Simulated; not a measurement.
# Geometry relaxation, with input and output: AlH$_{2}$OF

System: AlH$_{2}$OF.
Method: RKS PBE/def2-TZVP.

The input holds or restrains some coordinates. It belongs to a series of runs on one base structure; here: pulled along the bonds that form and break, towards end B. Figures and captions count atoms from 1; the log counts them from 0 in places.

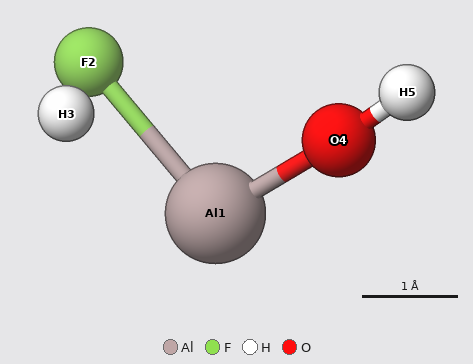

Fig. 1: The input geometry (ball-and-stick view, seen at a tilt; atoms are numbered from 1 in the order of the input). Sticks mark near contacts. Bond lengths as drawn: Al–F 2.12 Å, Al–O 1.65 Å and H–O 0.95 Å.

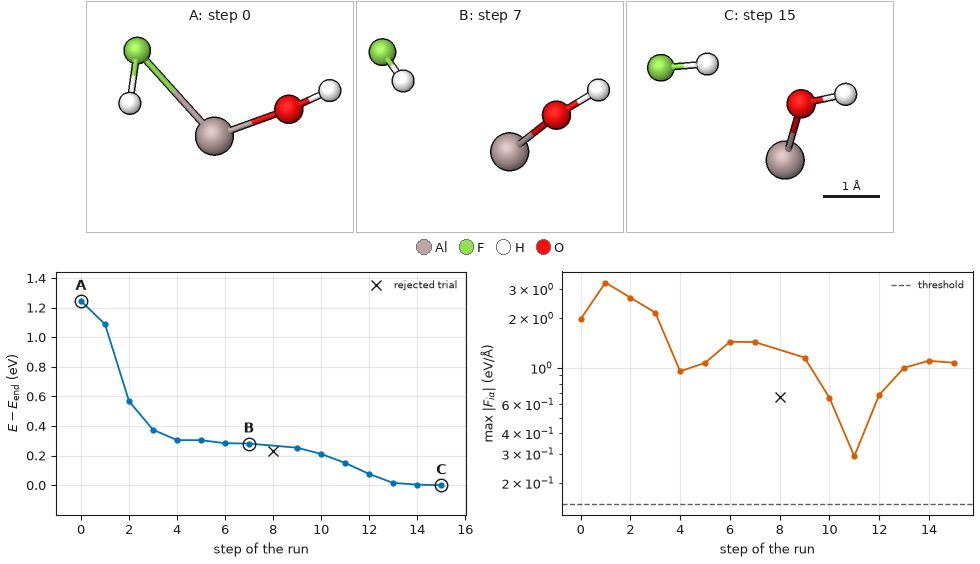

Fig. 2: Frames of the restrained relaxation (ball-and-stick view, seen at a tilt) above the curves, on which the letters mark them (the first geometry is step 0 here and step 1 in the log).

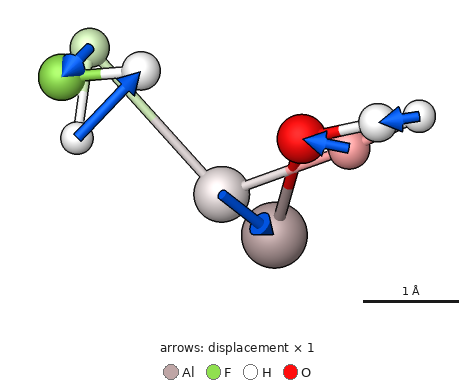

Fig. 3: Start (faint) and end (solid) with the displacements as blue arrows, at true length (ball-and-stick view, seen at a tilt). The two geometries are laid on each other by the best rigid fit. The atom that moves furthest after the best rigid fit is H3 (0.98 Å). Largest moves by element: H 0.98 Å, Al 0.88 Å, F 0.57 Å, O 0.51 Å. Among the contacts that change: Al1–F2 2.118 → 3.086 Å, F2–H3 1.207 → 0.925 Å, Al1–O4 1.647 → 1.757 Å, O4–H5 0.948 → 0.968 Å. New bonds form: F2–H3 (1.21 → 0.92 Å). Among the angles that change: Al1–O4–H5 175.8° → 131.6°. Over 15 geometry steps the energy falls by 1.246 eV. The largest force component goes from 2 to 1.1 eV/Å. The line search rejected the trial step at point 8 (counted from 0) and went back. (Atoms are counted from 1 in the order of the input.)

The input and output of the run follow.

## The input
```yaml
crystal:
  periodic: [false, false, false]
  atoms:
    - { symbol: Al, position_ang: [0.5042, 0.4724, -0.746] }
    - { symbol: F, position_ang: [0.0531, -1.5962, -0.711] }
    - { symbol: H, position_ang: [1.0259, -1.3277, -0.0493] }
    - { symbol: O, position_ang: [-0.4908, 1.0816, 0.4164] }
    - { symbol: H, position_ang: [-1.0924, 1.3699, 1.09] }
basis:
  gaussian: { orbitals: def2-TZVP }
hamiltonian:
  xc: pbe
relax:
  f_tol: 0.15
  max_steps: 25
  restrain:
    - { distance: [2, 1], at: 0.88, k: 30.0 }
    - { distance: [0, 1], at: 3.08, k: 30.0 }
    - { distance: [0, 2], at: 2.82, k: 30.0 }
```

Command:
```bash
dft run input.yaml --threads 2 --pin off --max-ram 3072MiB --backend cpu --events-out ev --progress --plain --runs-dir out
```

## What the program printed
```
The last accepted step is kept in [file] (removed where the run ends without a failure and the disk answers)
Engine: dft, x86_64-unknown-linux-gnu
Functional definition: PBE
  parameter kappa = 0.804
  parameter beta = 0.06672455060314922
  exchange = pbe_x(kappa = kappa, mu = beta*pi^2/3)
  correlation = pbe_c(beta = beta)
654 factors; their error is unknown
mean field evaluation 1: about -11377.8609 eV, gradient 7.7e1 eV
mean field evaluation 2: about -11260.0876 eV, gradient 2.0e2 eV
mean field evaluation 4: about -11383.9302 eV, gradient 4.2e1 eV
mean field evaluation 8: about -11387.3370 eV, gradient 2.9e-1 eV
mean field evaluation 16: about -11387.3283 eV, gradient 3.7e-4 eV
mean field -11387.32829631 eV, -418.4765962809 hartree, gradient 1.8e-5 eV, S^2 0.000000; 0 other end points of the search recorded, 0 dependent functions left out
the calculation of the forces begins
reference -11387.32833029 eV, -418.4765975298 hartree; 16, 16 occupied and 95, 95 virtual orbitals, 654 factors
relax step   1: F+E_penalty+E_count = -11387.32829631 eV  Δ(F+E_penalty+E_count) = +0.000e0 eV  max|allowed force component| = 1.975e0 eV/Å  E_restraint = 25.59639107 eV  max|allowed force component, restraints' pulls added| = 4.987e1 eV/Å  Δτ_max = 0.0000 Å  (29 SCF iters, accepted)
  distance H 2 - F 1 = 1.2068 Å
  distance Al 0 - F 1 = 2.1175 Å
  distance Al 0 - H 2 = 1.9995 Å
these checks for a lower state are left out or cut short: starts, cluster_reference, orbital_swaps, neighbouring_geometries, increment
654 factors; their error is unknown
mean field -11387.48543033 eV, -418.4823708499 hartree, gradient 1.8e-5 eV, S^2 0.000000; 0 other end points of the search recorded, 0 dependent functions left out
[... from here on the field's lines of each further geometry are left out, up to the last ...]
relax step   2: F+E_penalty+E_count = -11387.48543033 eV  Δ(F+E_penalty+E_count) = -1.571e-1 eV  max|allowed force component| = 3.297e0 eV/Å  E_restraint = 12.54531399 eV  max|allowed force component, restraints' pulls added| = 3.470e1 eV/Å  Δτ_max = 0.1949 Å  (35 SCF iters, accepted)
relax step   3: F+E_penalty+E_count = -11388.00580118 eV  Δ(F+E_penalty+E_count) = -5.204e-1 eV  max|allowed force component| = 2.669e0 eV/Å  E_restraint = 3.96585523 eV  max|allowed force component, restraints' pulls added| = 1.972e1 eV/Å  Δτ_max = 0.1949 Å  (36 SCF iters, accepted)
relax step   4: F+E_penalty+E_count = -11388.19889118 eV  Δ(F+E_penalty+E_count) = -1.931e-1 eV  max|allowed force component| = 2.168e0 eV/Å  E_restraint = 0.21519145 eV  max|allowed force component, restraints' pulls added| = 4.466e0 eV/Å  Δτ_max = 0.1948 Å  (37 SCF iters, accepted)
relax step   5: F+E_penalty+E_count = -11388.26874147 eV  Δ(F+E_penalty+E_count) = -6.985e-2 eV  max|allowed force component| = 9.540e-1 eV/Å  E_restraint = 0.09921830 eV  max|allowed force component, restraints' pulls added| = 2.800e0 eV/Å  Δτ_max = 0.1485 Å  (37 SCF iters, accepted)
relax step   6: F+E_penalty+E_count = -11388.26963712 eV  Δ(F+E_penalty+E_count) = -8.956e-4 eV  max|allowed force component| = 1.073e0 eV/Å  E_restraint = 0.07158051 eV  max|allowed force component, restraints' pulls added| = 2.360e0 eV/Å  Δτ_max = 0.0307 Å  (30 SCF iters, accepted)
relax step   7: F+E_penalty+E_count = -11388.28980339 eV  Δ(F+E_penalty+E_count) = -2.017e-2 eV  max|allowed force component| = 1.441e0 eV/Å  E_restraint = 0.01357487 eV  max|allowed force component, restraints' pulls added| = 7.834e-1 eV/Å  Δτ_max = 0.1568 Å  (36 SCF iters, accepted)
relax step   8: F+E_penalty+E_count = -11388.29232171 eV  Δ(F+E_penalty+E_count) = -2.518e-3 eV  max|allowed force component| = 1.435e0 eV/Å  E_restraint = 0.01354612 eV  max|allowed force component, restraints' pulls added| = 7.706e-1 eV/Å  Δτ_max = 0.0098 Å  (32 SCF iters, accepted)
relax step   9: F+E_penalty+E_count = -11388.34306059 eV  Δ(F+E_penalty+E_count) = -5.074e-2 eV  max|allowed force component| = 6.677e-1 eV/Å  E_restraint = 0.08200282 eV  max|allowed force component, restraints' pulls added| = 2.585e0 eV/Å  Δτ_max = 0.1338 Å  (28 SCF iters, rejected (line search))
relax step  10: F+E_penalty+E_count = -11388.32018804 eV  Δ(F+E_penalty+E_count) = -2.787e-2 eV  max|allowed force component| = 1.155e0 eV/Å  E_restraint = 0.01805432 eV  max|allowed force component, restraints' pulls added| = 2.901e-1 eV/Å  Δτ_max = 0.0669 Å  (30 SCF iters, accepted)
relax step  11: F+E_penalty+E_count = -11388.36244159 eV  Δ(F+E_penalty+E_count) = -4.225e-2 eV  max|allowed force component| = 6.585e-1 eV/Å  E_restraint = 0.03176569 eV  max|allowed force component, restraints' pulls added| = 5.611e-1 eV/Å  Δτ_max = 0.0974 Å  (30 SCF iters, accepted)
relax step  12: F+E_penalty+E_count = -11388.42324568 eV  Δ(F+E_penalty+E_count) = -6.080e-2 eV  max|allowed force component| = 2.912e-1 eV/Å  E_restraint = 0.06560280 eV  max|allowed force component, restraints' pulls added| = 1.983e0 eV/Å  Δτ_max = 0.1465 Å  (29 SCF iters, accepted)
relax step  13: F+E_penalty+E_count = -11388.49760339 eV  Δ(F+E_penalty+E_count) = -7.436e-2 eV  max|allowed force component| = 6.860e-1 eV/Å  E_restraint = 0.09350329 eV  max|allowed force component, restraints' pulls added| = 2.551e0 eV/Å  Δτ_max = 0.1953 Å  (35 SCF iters, accepted)
relax step  14: F+E_penalty+E_count = -11388.55811727 eV  Δ(F+E_penalty+E_count) = -6.051e-2 eV  max|allowed force component| = 1.002e0 eV/Å  E_restraint = 0.02983872 eV  max|allowed force component, restraints' pulls added| = 3.720e-1 eV/Å  Δτ_max = 0.1860 Å  (35 SCF iters, accepted)
relax step  15: F+E_penalty+E_count = -11388.56973060 eV  Δ(F+E_penalty+E_count) = -1.161e-2 eV  max|allowed force component| = 1.105e0 eV/Å  E_restraint = 0.02964322 eV  max|allowed force component, restraints' pulls added| = 2.091e-1 eV/Å  Δτ_max = 0.0681 Å  (29 SCF iters, accepted)
the calculation of the forces begins
reference -11388.57402325 eV, -418.5223759017 hartree; 16, 16 occupied and 95, 95 virtual orbitals, 654 factors
relax step  16: F+E_penalty+E_count = -11388.57399277 eV  Δ(F+E_penalty+E_count) = -4.262e-3 eV  max|allowed force component| = 1.075e0 eV/Å  E_restraint = 0.03272027 eV  max|allowed force component, restraints' pulls added| = 1.515e-2 eV/Å  Δτ_max = 0.0105 Å  (30 SCF iters, accepted)
  distance H 2 - F 1 = 0.9248 Å
  distance Al 0 - F 1 = 3.0861 Å
  distance Al 0 - H 2 = 2.8082 Å
654 factors; their error is unknown
mean field -11388.57399277 eV, -418.5223747815 hartree, gradient 1.1e-5 eV, S^2 0.000000; 1 other end points of the search recorded, 0 dependent functions left out
the calculation of the forces begins
reference -11388.57402325 eV, -418.5223759017 hartree; 16, 16 occupied and 95, 95 virtual orbitals, 654 factors
Total energy: -11388.57402325 eV, -418.5223759017 hartree
Atom 0 at     0.466742     1.292915    -1.087700 Å, force    -0.051123    -0.136534     0.117782 eV/Å
Atom 1 at     0.549587    -1.726520    -0.454922 Å, force     0.668608    -0.942741    -0.846357 eV/Å
Atom 2 at     0.092844    -1.199001     0.151983 Å, force    -0.615100     1.074718     0.726284 eV/Å
Atom 3 at    -0.303106     0.610745     0.336610 Å, force     0.009059    -0.006725    -0.012861 eV/Å
Atom 4 at    -0.806067     1.021862     1.054129 Å, force    -0.011445     0.011282     0.015152 eV/Å
Dipole moment:    -0.257276     0.493016     0.294066 e Å
```

## Trajectory as extended XYZ (Å, eV, eV/Å), 16 frames, from step=1 to step=16
```
5
Properties=species:S:1:pos:R:3:forces:R:3 step=1 energy=-11387.32830
Al    0.5042    0.4724   -0.7460    0.7496  -0.4979  -0.5123
F     0.0531   -1.5962   -0.7110    1.9749   0.5111   1.5693
H     1.0259   -1.3277   -0.0493   -1.9746  -0.5188  -1.7280
O    -0.4908    1.0816    0.4164   -0.2731   0.3042   0.3010
H    -1.0924    1.3699    1.0900   -0.4769   0.2013   0.3699
5
Properties=species:S:1:pos:R:3:forces:R:3 step=2 energy=-11387.48543
Al    0.5111    0.6617   -0.7918    1.0497  -0.4176  -1.0702
F     0.0760   -1.6921   -0.6769    3.2727   0.7859   2.3506
H     1.0064   -1.4326   -0.0477   -3.2968  -0.8591  -2.4295
O    -0.4958    1.0973    0.4206   -0.3883   0.2337   0.5381
H    -1.0977    1.3656    1.0959   -0.6373   0.2571   0.6110
5
Properties=species:S:1:pos:R:3:forces:R:3 step=3 energy=-11388.00580
Al    0.5250    0.8508   -0.8371    0.8522  -0.0998  -1.0518
F     0.1230   -1.7900   -0.6230    2.6694   0.7256   1.8211
H     0.9540   -1.5271   -0.0670   -2.6664  -0.8896  -1.8253
O    -0.4992    1.1015    0.4254   -0.2346   0.0265   0.4186
H    -1.1029    1.3648    1.1018   -0.6206   0.2372   0.6373
5
Properties=species:S:1:pos:R:3:forces:R:3 step=4 energy=-11388.19889
Al    0.5552    1.0342   -0.8957   -0.1742   0.0868   0.1430
F     0.1784   -1.8891   -0.5614   -2.1600  -0.9199  -1.4800
H     0.8866   -1.6115   -0.0943    2.1675   0.8054   1.4886
O    -0.5063    1.1007    0.4356    0.5964  -0.1483  -0.5918
H    -1.1139    1.3657    1.1160   -0.4297   0.1760   0.4401
5
Properties=species:S:1:pos:R:3:forces:R:3 step=5 energy=-11388.26874
Al    0.4930    1.0390   -0.9286   -0.0140   0.0987  -0.0540
F     0.2329   -1.9437   -0.6325   -0.8604  -0.5574  -0.9145
H     0.8232   -1.5920   -0.0310    0.8435   0.4869   0.9540
O    -0.3919    1.1372    0.5230   -0.0737   0.0276   0.0985
H    -1.1572    1.3594    1.0692    0.1046  -0.0558  -0.0840
5
Properties=species:S:1:pos:R:3:forces:R:3 step=6 energy=-11388.26964
Al    0.4956    1.0512   -0.9379   -0.0119   0.1009  -0.0630
F     0.2389   -1.9433   -0.6322   -0.8978  -0.6313  -1.0295
H     0.8011   -1.5771   -0.0157    0.8770   0.5666   1.0726
O    -0.3846    1.1325    0.5177   -0.0420   0.0082   0.0831
H    -1.1510    1.3367    1.0681    0.0746  -0.0445  -0.0632
5
Properties=species:S:1:pos:R:3:forces:R:3 step=7 energy=-11388.28980
Al    0.4699    1.0810   -0.9624    0.0839   0.1265  -0.2372
F     0.3519   -1.9733   -0.6797   -0.5487  -0.8104  -1.3671
H     0.6657   -1.5398    0.0540    0.5027   0.7899   1.4406
O    -0.3717    1.0869    0.5159   -0.0468  -0.0775   0.1627
H    -1.1157    1.3451    1.0722    0.0090  -0.0284   0.0010
5
Properties=species:S:1:pos:R:3:forces:R:3 step=8 energy=-11388.29232
Al    0.4733    1.0846   -0.9643    0.0835   0.1269  -0.2374
F     0.3537   -1.9698   -0.6767   -0.5271  -0.8079  -1.3615
H     0.6596   -1.5341    0.0593    0.4793   0.7902   1.4353
O    -0.3724    1.0797    0.5119   -0.0381  -0.0830   0.1581
H    -1.1143    1.3396    1.0699    0.0025  -0.0263   0.0056
5
Properties=species:S:1:pos:R:3:forces:R:3 step=9 energy=-11388.34306 accepted=F
Al    0.4703    1.1183   -1.0032    0.0641   0.1200  -0.2166
F     0.3974   -1.9533   -0.6861    0.1760   0.3978   0.6677
H     0.5565   -1.4789    0.1241   -0.2451  -0.3424  -0.5887
O    -0.3415    1.0439    0.4958    0.0081  -0.1605   0.1324
H    -1.0828    1.2700    1.0695   -0.0032  -0.0147   0.0052
5
Properties=species:S:1:pos:R:3:forces:R:3 step=10 energy=-11388.32019
Al    0.4817    1.1103   -0.9825    0.0564   0.1263  -0.2042
F     0.3658   -1.9469   -0.6683   -0.2910  -0.6390  -1.0797
H     0.6126   -1.4964    0.0881    0.2285   0.6488   1.1554
O    -0.3752    1.0182    0.4891   -0.0662  -0.0807   0.1823
H    -1.0849    1.3148    1.0737    0.0723  -0.0553  -0.0538
5
Properties=species:S:1:pos:R:3:forces:R:3 step=11 energy=-11388.36244
Al    0.4951    1.1521   -1.0135    0.0054   0.1075  -0.1298
F     0.3640   -1.9101   -0.6436   -0.0519  -0.3671  -0.5924
H     0.5482   -1.4352    0.1280   -0.0288   0.4208   0.6585
O    -0.3579    0.9578    0.4577    0.0355  -0.1297   0.0993
H    -1.0494    1.2354    1.0716    0.0398  -0.0315  -0.0357
5
Properties=species:S:1:pos:R:3:forces:R:3 step=12 energy=-11388.42325
Al    0.4804    1.1784   -1.0492   -0.0059   0.0884  -0.0965
F     0.4263   -1.8823   -0.6337    0.0821   0.1795   0.2912
H     0.4191   -1.3761    0.1641   -0.1797  -0.0344  -0.2276
O    -0.3141    0.9037    0.4515   -0.0625  -0.1665   0.1785
H    -1.0117    1.1764    1.0674    0.1660  -0.0669  -0.1455
5
Properties=species:S:1:pos:R:3:forces:R:3 step=13 energy=-11388.49760
Al    0.4680    1.2164   -1.0810    0.0506   0.0652  -0.1476
F     0.5160   -1.8292   -0.5783   -0.1962   0.4466   0.6860
H     0.2384   -1.3027    0.1731    0.1185  -0.1933  -0.6591
O    -0.2877    0.8172    0.4163    0.1523  -0.4014  -0.0098
H    -0.9346    1.0984    1.0700   -0.1252   0.0829   0.1305
5
Properties=species:S:1:pos:R:3:forces:R:3 step=14 energy=-11388.55812
Al    0.4832    1.2693   -1.0822   -0.1188  -0.1180   0.1844
F     0.5447   -1.7567   -0.4896    0.5806  -0.7933  -0.8225
H     0.1435   -1.2316    0.1556   -0.6102   1.0023   0.7621
O    -0.3532    0.6622    0.3370    0.3106  -0.2454  -0.3720
H    -0.8182    1.0568    1.0794   -0.1622   0.1544   0.2480
5
Properties=species:S:1:pos:R:3:forces:R:3 step=15 energy=-11388.56973
Al    0.4691    1.2902   -1.0859   -0.0534  -0.1347   0.1150
F     0.5483   -1.7272   -0.4610    0.6988  -0.9705  -0.9017
H     0.0998   -1.2048    0.1543   -0.6527   1.1051   0.7828
O    -0.3091    0.6103    0.3350   -0.1328   0.1184   0.2091
H    -0.8081    1.0315    1.0577    0.1400  -0.1183  -0.2051
5
Properties=species:S:1:pos:R:3:forces:R:3 step=16 energy=-11388.57399
Al    0.4667    1.2929   -1.0877   -0.0511  -0.1365   0.1178
F     0.5496   -1.7265   -0.4549    0.6686  -0.9427  -0.8464
H     0.0928   -1.1990    0.1520   -0.6151   1.0747   0.7263
O    -0.3031    0.6107    0.3366    0.0091  -0.0067  -0.0129
H    -0.8061    1.0219    1.0541   -0.0114   0.0113   0.0152
```

## Key numbers

```csv
quantity,value
outcome,converged under the restraints of the input
total energy,−11388.5740 eV
mean-field energy,−11388.5740 eV
"largest force (length of the vector) at the end, held atoms and coordinates included",1.436 eV/Å
hardware,"2 threads of Intel Xeon @ 2.50GHz (Skylake/Cascade Lake), 12 GiB of memory available, shared host"
wall time,32 s (CPU time 59 s)
peak memory,0.17 GiB
```
